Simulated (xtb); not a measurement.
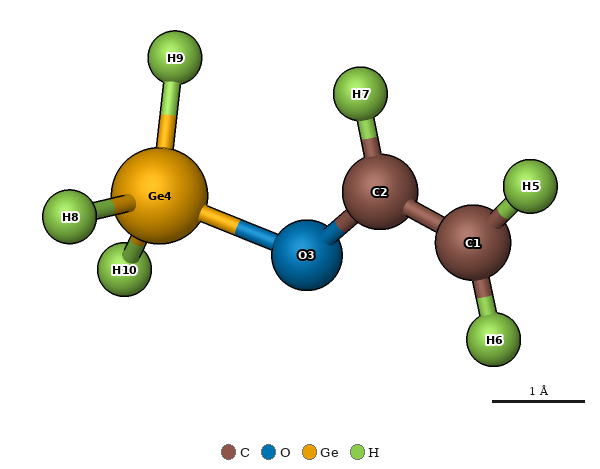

Figure 1. The starting structure (ball-and-stick view, seen at a tilt; atoms are numbered from 1 in the order of the input). Sticks mark near contacts. Bond lengths as drawn: C–C 1.33 Å, C–H 1.08 to 1.09 Å, C–O 1.35 Å, Ge–H 1.53 to 1.54 Å and Ge–O 1.79 Å.

Geometry relaxation, with input and output: C2H6GeO (part 1 of 5)

C2H6GeO, SMILES C=C[O][GeH3], computed with GFN2-xTB (xtb 6.7.1).

The geometry comes from this level: PBE0-D4/def2-TZVP.

**Output**
```
* xtb version 6.7.1
   ID    Z sym.   atoms
    1    6 C      1, 2
    2    8 O      3
    3   32 Ge     4
    4    1 H      5-10

           -------------------------------------------------
          |                Calculation Setup                |
           -------------------------------------------------

          program call               : xtb mol.xyz --ohess vtight
          coordinate file            : mol.xyz
          omp threads                :                     1

           -------------------------------------------------
          |                 G F N 2 - x T B                 |
           -------------------------------------------------

      * Hamiltonian:
        H0-scaling (s, p, d)           1.850000    2.230000    2.230000
        zeta-weighting                 0.500000
      * Dispersion:
        s8                             2.700000
        a1                             0.520000
        a2                             5.000000
        s9                             5.000000
      * Repulsion:
        kExp                           1.500000    1.000000
        rExp                           1.000000
      * Coulomb:
        alpha                          2.000000
        third order                    shell-resolved
        anisotropic                    true
        a3                             3.000000
        a5                             4.000000
        cn-shift                       1.200000
        cn-exp                         4.000000
        max-rad                        5.000000

          ...................................................
          :                      SETUP                      :
          :.................................................:
          :  # basis functions                  28          :
          :  # atomic orbitals                  27          :
          :  # shells                           15          :
          :  # electrons                        24          :
          :  max. iterations                   250          :
          :  Hamiltonian                  GFN2-xTB          :
          :  restarted?                      false          :
          :  GBSA solvation                  false          :
          :  PC potential                    false          :
          :  electronic temp.          300.0000000     K    :
          :  accuracy                    1.0000000          :
          :  -> integral cutoff          0.2500000E+02      :
          :  -> integral neglect         0.1000000E-07      :
          :  -> SCF convergence          0.1000000E-05 Eh   :
          :  -> wf. convergence          0.1000000E-03 e    :
          :  Broyden damping             0.4000000          :
          :  net charge                          0          :
          :  unpaired electrons                  0          :
          ...................................................

 iter      E             dE          RMSdq      gap      omega  full diag
   1    -13.3798796 -0.133799E+02  0.487E+00    4.67       0.0  T
   2    -13.4067757 -0.268961E-01  0.587E+00    5.12       1.0  T
   3    -13.4302329 -0.234572E-01  0.452E+00    5.12       1.0  T
   4    -13.4351819 -0.494895E-02  0.932E-01    5.10       1.0  T
   5    -13.4391088 -0.392690E-02  0.240E-01    5.12       1.0  T
   6    -13.4392424 -0.133665E-03  0.206E-01    5.11       1.0  T
   7    -13.4392832 -0.407905E-04  0.242E-02    5.12       1.3  T
   8    -13.4392836 -0.378971E-06  0.864E-03    5.12       3.7  T
   9    -13.4392839 -0.269113E-06  0.482E-03    5.12       6.6  T
  10    -13.4392839 -0.133003E-07  0.661E-04    5.12      47.8  T
  11    -13.4392839 -0.221521E-09  0.190E-04    5.12     166.9  T

   *** convergence criteria satisfied after 11 iterations ***

         #    Occupation            Energy/Eh            Energy/eV
      -------------------------------------------------------------
         1        2.0000           -0.7002232             -19.0540
       ...           ...                  ...                  ...
         6        2.0000           -0.5186233             -14.1125
         7        2.0000           -0.5018173             -13.6551
         8        2.0000           -0.4595204             -12.5042
         9        2.0000           -0.4512549             -12.2793
        10        2.0000           -0.4485375             -12.2053
        11        2.0000           -0.4330839             -11.7848
        12        2.0000           -0.3860809             -10.5058 (HOMO)
        13                         -0.1980498              -5.3892 (LUMO)
        14                         -0.1499149              -4.0794
        15                         -0.1243856              -3.3847
        16                         -0.1186853              -3.2296
        17                         -0.0638304              -1.7369
       ...                                ...                  ...
        27                          1.0055967              27.3637
      -------------------------------------------------------------
                  HL-Gap            0.1880311 Eh            5.1166 eV
             Fermi-level           -0.2920654 Eh           -7.9475 eV

 SCC (total)                   0 d,  0 h,  0 min,  0.003 sec
 SCC setup                      ...        0 min,  0.000 sec (  2.102%)
 Dispersion                     ...        0 min,  0.000 sec (  1.422%)
 classical contributions        ...        0 min,  0.000 sec (  0.465%)
 integral evaluation            ...        0 min,  0.000 sec ( 13.786%)
 iterations                     ...        0 min,  0.002 sec ( 54.200%)
 molecular gradient             ...        0 min,  0.001 sec ( 25.815%)
 printout                       ...        0 min,  0.000 sec (  1.951%)

         :::::::::::::::::::::::::::::::::::::::::::::::::::::
         ::                     SUMMARY                     ::
         :::::::::::::::::::::::::::::::::::::::::::::::::::::
         :: total energy             -13.307533520532 Eh    ::
         :: gradient norm              0.025263247061 Eh/a0 ::
         :: HOMO-LUMO gap              5.116585896408 eV    ::
         ::.................................................::
         :: SCC energy               -13.439282873434 Eh    ::
         :: -> isotropic ES            0.013139112250 Eh    ::
         :: -> anisotropic ES          0.002410006582 Eh    ::
         :: -> anisotropic XC          0.005543779018 Eh    ::
         :: -> dispersion             -0.004829338725 Eh    ::
         :: repulsion energy           0.131749352902 Eh    ::
         :: add. restraining           0.000000000000 Eh    ::
         :: total charge               0.000000000000 e     ::
         :::::::::::::::::::::::::::::::::::::::::::::::::::::

      -----------------------------------------------------------
     |                   =====================                   |
     |                        A N C O P T                        |
     |                   =====================                   |
     |               Approximate Normal Coordinate               |
     |                Rational Function Optimizer                |
      -----------------------------------------------------------
      -----------------------------------------------------------
     |                   =====================                   |
     |                        A N C O P T                        |
     |                   =====================                   |
     |               Approximate Normal Coordinate               |
     |                Rational Function Optimizer                |
      -----------------------------------------------------------

          ...................................................
          :                      SETUP                      :
          :.................................................:
          :   optimization level         verytight          :
          :   max. optcycles                   200          :
          :   ANC micro-cycles                  20          :
          :   degrees of freedom                24          :
          :.................................................:
          :   RF solver                   davidson          :
          :   write xtbopt.log                true          :
          :   linear?                        false          :
          :   energy convergence         0.1000000E-06 Eh   :
          :   grad. convergence          0.2000000E-03 Eh/α :
          :   maxmium RF displ.          1.0000000          :
          :   Hlow (freq-cutoff)         0.1000000E-01      :
          :   Hmax (freq-cutoff)         5.0000000          :
          :   S6 in model hess.         20.0000000          :
          ...................................................

generating ANC from exact Hessian ...
Using Lindh-Hessian (1995)
 Shifting diagonal of input Hessian by    8.3239392302127142E-003
 Lowest  eigenvalues of input Hessian
    0.000000    0.000000    0.000000    0.000000    0.000000    0.000000
    0.010000    0.012230    0.014810    0.019841    0.020273    0.022375
    0.026398    0.035155    0.038643    0.065666    0.083587    0.120523
 Highest eigenvalues
    0.483019    0.747532    0.986804    1.272586    1.686655    2.049500

........................................................................
.............................. CYCLE    1 ..............................
........................................................................

 iter      E             dE          RMSdq      gap      omega  full diag
   1    -13.4392839 -0.134393E+02  0.431E-05    5.12       0.0  T
   2    -13.4392839 -0.188471E-11  0.175E-05    5.12    1806.4  T
   3    -13.4392839 -0.146905E-11  0.244E-05    5.12    1296.8  T
     SCC iter.                  ...        0 min,  0.001 sec
     gradient                   ...        0 min,  0.001 sec
 * total energy  :   -13.3075335 Eh     change       -0.2847145E-10 Eh
   gradient norm :     0.0252625 Eh/α   predicted     0.0000000E+00 (-100.00%)
   displ. norm   :     0.1477432 α      lambda       -0.2033320E-02
   maximum displ.:     0.0748281 α      in ANC's #3, #4, #14, ...

........................................................................
.............................. CYCLE    2 ..............................
........................................................................

 iter      E             dE          RMSdq      gap      omega  full diag
   1    -13.4468973 -0.134469E+02  0.360E-01    5.16       0.0  T
   2    -13.4469156 -0.183197E-04  0.236E-01    5.16       1.0  T
   3    -13.4468808  0.348143E-04  0.122E-01    5.15       1.0  T
   4    -13.4469237 -0.428803E-04  0.412E-02    5.16       1.0  T
   5    -13.4469317 -0.797350E-05  0.882E-03    5.15       3.6  T
   6    -13.4469317 -0.688630E-07  0.581E-03    5.16       5.4  T
   7    -13.4469318 -0.872266E-07  0.149E-03    5.16      21.2  T
   8    -13.4469318 -0.527146E-09  0.383E-04    5.16      82.6  T
   9    -13.4469318 -0.342441E-09  0.101E-04    5.16     313.8  T
     SCC iter.                  ...        0 min,  0.001 sec
     gradient                   ...        0 min,  0.001 sec
 * total energy  :   -13.3089480 Eh     change       -0.1414524E-02 Eh
   gradient norm :     0.0112763 Eh/α   predicted    -0.1038850E-02 ( -26.56%)
   displ. norm   :     0.1721643 α      lambda       -0.8317970E-03
   maximum displ.:     0.1506546 α      in ANC's #3, #14, #15, ...

........................................................................
.............................. CYCLE    3 ..............................
........................................................................

 iter      E             dE          RMSdq      gap      omega  full diag
   1    -13.4520123 -0.134520E+02  0.384E-01    5.18       0.0  T
   2    -13.4520163 -0.402401E-05  0.247E-01    5.18       1.0  T
   3    -13.4519542  0.621507E-04  0.985E-02    5.18       1.0  T
   4    -13.4520227 -0.685466E-04  0.101E-02    5.18       3.1  T
   5    -13.4520228 -0.112974E-06  0.551E-03    5.18       5.7  T
   6    -13.4520228  0.554929E-09  0.325E-03    5.18       9.7  T
   7    -13.4520229 -0.310456E-07  0.815E-04    5.18      38.8  T
   8    -13.4520229 -0.481371E-09  0.113E-04    5.18     278.6  T
     SCC iter.                  ...        0 min,  0.001 sec
     gradient                   ...        0 min,  0.001 sec
 * total energy  :   -13.3093753 Eh     change       -0.4272383E-03 Eh
   gradient norm :     0.0063850 Eh/α   predicted    -0.4282265E-03 (   0.23%)
   displ. norm   :     0.1016962 α      lambda       -0.1898474E-03
   maximum displ.:     0.0869432 α      in ANC's #3, #4, #8, ...

........................................................................
.............................. CYCLE    4 ..............................
........................................................................

 iter      E             dE          RMSdq      gap      omega  full diag
   1    -13.4517774 -0.134518E+02  0.202E-01    5.18       0.0  T
   2    -13.4517780 -0.642112E-06  0.122E-01    5.18       1.0  T
   3    -13.4517722  0.585881E-05  0.292E-02    5.17       1.1  T
   4    -13.4517786 -0.639772E-05  0.435E-03    5.18       7.3  T
   5    -13.4517786 -0.407654E-07  0.157E-03    5.18      20.2  T
   6    -13.4517786 -0.426803E-08  0.749E-04    5.18      42.2  T
   7    -13.4517786 -0.149798E-08  0.227E-04    5.18     139.4  T
     SCC iter.                  ...        0 min,  0.001 sec
     gradient                   ...        0 min,  0.001 sec
 * total energy  :   -13.3095244 Eh     change       -0.1491651E-03 Eh
   gradient norm :     0.0047946 Eh/α   predicted    -0.9590294E-04 ( -35.71%)
   displ. norm   :     0.2104640 α      lambda       -0.2823301E-03
   maximum displ.:     0.1918013 α      in ANC's #3, #8, #1, ...

........................................................................
.............................. CYCLE    5 ..............................
........................................................................

 iter      E             dE          RMSdq      gap      omega  full diag
   1    -13.4505340 -0.134505E+02  0.303E-01    5.16       0.0  T
   2    -13.4505361 -0.206837E-05  0.176E-01    5.17       1.0  T
   3    -13.4505297  0.640296E-05  0.362E-02    5.16       1.0  T
   4    -13.4505361 -0.637946E-05  0.140E-02    5.17       2.3  T
   5    -13.4505371 -0.104188E-05  0.398E-03    5.17       8.0  T
   6    -13.4505371 -0.260970E-07  0.137E-03    5.17      23.1  T
   7    -13.4505371 -0.467198E-08  0.381E-04    5.17      82.9  T
   8    -13.4505371 -0.802487E-10  0.146E-04    5.17     216.5  T
     SCC iter.                  ...        0 min,  0.001 sec
     gradient                   ...        0 min,  0.001 sec
 * total energy  :   -13.3096947 Eh     change       -0.1702271E-03 Eh
   gradient norm :     0.0032731 Eh/α   predicted    -0.1474184E-03 ( -13.40%)
   displ. norm   :     0.0785318 α      lambda       -0.4833395E-04
   maximum displ.:     0.0696135 α      in ANC's #3, #8, #1, ...
```

The xtb run behind this (10 atoms in its input) took 0.17 s (wall time) on one thread of AMD EPYC 9R45 (Zen 5). Launch command: `xtb mol.xyz --ohess vtight | tee mol.out`. The host was shared with other jobs, which can slow a run.
